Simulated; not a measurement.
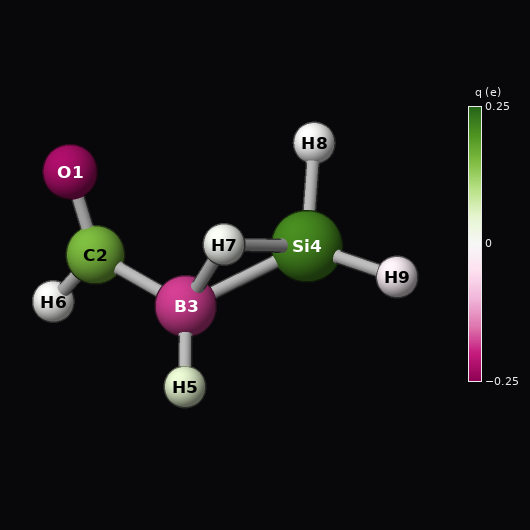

Atoms are coloured by their Mulliken charges. The computed structure is the end point of a PBE-D4/def2-SVP optimisation. No frequency run is at hand to confirm it as a minimum. Level of theory: RKS PBE-D4/def2-SVP.

List the Mulliken charges.

```
atom  value (e)
  O1      −0.22
  C2       0.15
  B3      −0.18
 Si4       0.21
  H5       0.05
  H6       0.01
  H7       0.01
  H8       0.00
  H9      −0.02
```

Mulliken values depend strongly on the basis set and can even reverse the polarity of a bond.

Run time: a run of the calculation behind this (9 atoms in its input) took 75 s (wall time) on 2 threads of Arm Neoverse V2. The host was shared, so the time is rough. The program was a development build.
